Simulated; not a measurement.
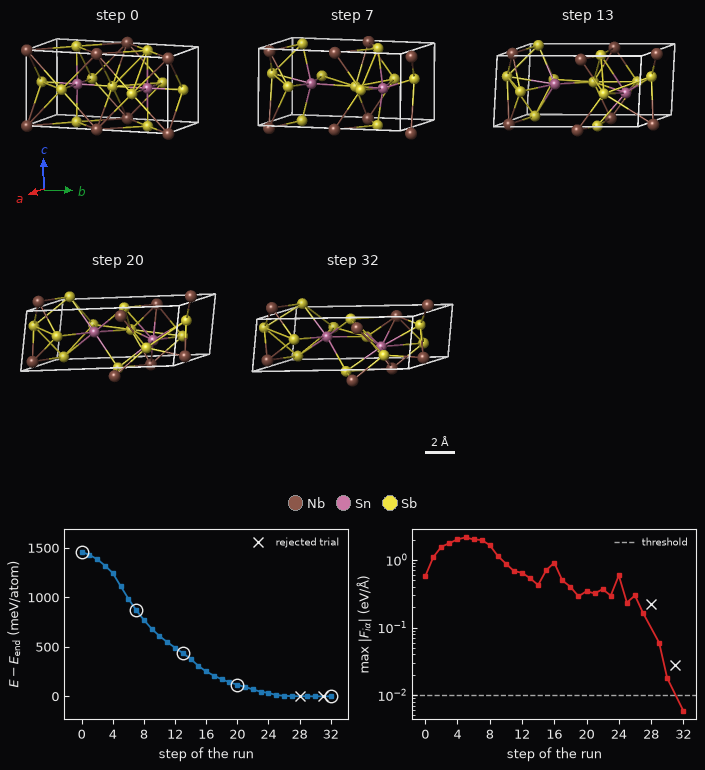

Frames of a relaxation of a crystal of NbSnSb3 (built on the KZnF3-221 type type), marked on the history of the run. The picture is a ball-and-stick view of the cell of the calculation, seen slightly off an axis.

Case: shaken.

All numbers below come from DFT, PBEsol, plane waves, PAW. Set-up: plane-wave cutoff 420 eV; k-point mesh 4 × 2 × 4; occupations fermi dirac; smearing width 0.05 eV; no spin polarisation; cell and atoms relaxed; force threshold 0.01 eV/Å; at most 120 steps.

Question: What happens along the run?

Answer: The run was cut off at its time limit before the program reported convergence, but its last step already meets the force threshold: the largest component is 0.0059 eV/Å against 0.01 eV/Å. The pressure is within 0.01 GPa of its target. The atom that moves furthest relative to the cell is a Sb atom (3.13 Å along [3 −2 −1]). Largest moves by element: Sb 3.13 Å, Nb 2.54 Å, Sn 1.00 Å. Cell: a 5.313 → 5.980 Å (+12.6 %), b 10.676 → 11.505 Å (+7.8 %), c 5.340 → 3.742 Å (−29.9 %), α 89.4° → 80.6°, β 89.8° → 90.0°, γ 90.9° → 98.7°. Volume −17.1 %. Near-neighbour distances that change, for instance: Nb–Sb 3.841 → 8.801 Å, Nb–Sb 3.773 → 7.823 Å, Nb–Sb 6.469 → 2.905 Å, Sb–Sb 6.518 → 3.048 Å. New near contacts form: Nb–Sb (6.47 → 2.90 Å), Nb–Sn (4.57 → 2.83 Å), Nb–Sn (4.60 → 2.83 Å), Sb–Sn (5.93 → 3.20 Å). Near contacts open: Sb–Sn (2.68 → 4.59 Å). Among the angles between lasting bonds that change: Sb–Sn–Sb 177.7° → 74.1°, Sn–Sb–Sn 177.7° → 74.1°, Sb–Sn–Sb 178.6° → 77.3°. The space group stays P1 (No. 1). The energy falls by 1461 meV per atom in 30 accepted moves (32 points after the start). The largest force component goes from 0.57 to 0.0059 eV/Å. Pressure: 1.38 GPa at the start and 0.00 GPa at the end. The line search rejected the trial steps at points 28, 31 of the run, counted from 0. From step 0 to 7: a Sb atom moves most (1.13 Å), volume +5.5 %, energy −588 meV per atom. From step 7 to 13: a Sb atom moves most (1.21 Å), volume −6.5 %, energy −435 meV per atom. From step 13 to 20: Sb atoms move most (0.88 Å), volume −12.0 %, energy −320 meV per atom. From step 20 to 32: a Sb atom moves most (0.89 Å), volume −4.5 %, energy −118 meV per atom.

| step | E − E(0), meV/atom | largest force component, eV/Å | pressure, GPa | volume, Å³/atom | note |
| --- | --- | --- | --- | --- | --- |
| 0 | 0.00 | 0.5705 | 1.38 | 30.280 |  |
| 1 | -30.28 | 1.0994 | -0.46 | 31.270 |  |
| 2 | -73.98 | 1.5649 | -1.26 | 31.837 |  |
| 3 | -138.70 | 1.7708 | -1.70 | 32.313 |  |
| 4 | -213.81 | 2.0175 | -1.76 | 32.737 |  |
| 5 | -344.17 | 2.1541 | -0.58 | 32.703 |  |
| 6 | -472.64 | 2.0118 | 0.79 | 32.219 |  |
| 7 | -588.15 | 1.9730 | 1.52 | 31.955 |  |
| 8 | -687.92 | 1.6591 | 1.55 | 31.715 |  |
| 9 | -777.65 | 1.1449 | 0.84 | 31.623 |  |
| 10 | -850.37 | 0.8833 | 0.67 | 31.085 |  |
| 11 | -912.35 | 0.6842 | 0.22 | 30.744 |  |
| 12 | -968.08 | 0.6467 | -0.16 | 30.379 |  |
| 13 | -1023.05 | 0.5368 | -0.58 | 29.877 |  |
| 15 | -1152.39 | 0.7047 | -0.47 | 27.892 |  |
| 16 | -1209.11 | 0.9111 | -0.19 | 27.094 |  |
| 17 | -1250.98 | 0.4979 | 0.18 | 26.603 |  |
| 18 | -1288.18 | 0.4010 | 0.11 | 26.551 |  |
| 19 | -1317.74 | 0.2898 | -0.02 | 26.492 |  |
| 20 | -1342.83 | 0.3448 | -0.06 | 26.297 |  |
| 22 | -1390.43 | 0.3693 | 0.40 | 25.485 |  |
| 23 | -1413.95 | 0.2968 | 0.32 | 25.259 |  |
| 24 | -1426.03 | 0.5905 | 1.04 | 24.989 |  |
| 25 | -1447.03 | 0.2343 | -0.04 | 25.223 |  |
| 26 | -1455.71 | 0.2983 | -0.04 | 25.141 |  |
| 27 | -1458.35 | 0.1648 | -0.04 | 25.086 |  |
| 29 | -1460.21 | 0.0597 | -0.08 | 25.136 |  |
| 30 | -1460.59 | 0.0178 | 0.00 | 25.103 |  |
| 31 | -1460.55 | 0.0275 | 0.06 | 25.087 | rejected |
| 32 | -1460.62 | 0.0059 | 0.00 | 25.101 |  |

Timing: the PBEsol relaxation behind this (10 atoms in its input) was stopped at its time limit after 25 min of wall time on 2 threads of Intel Xeon at 2.5 GHz (Skylake/Cascade Lake), with a peak memory of 0.87 GiB. The command was `dft run input.yaml --threads 2 --pin off --max-ram 2211MiB --backend cpu --events-out ev --progress --plain --runs-dir out`. The host was shared, and the program was a development build.
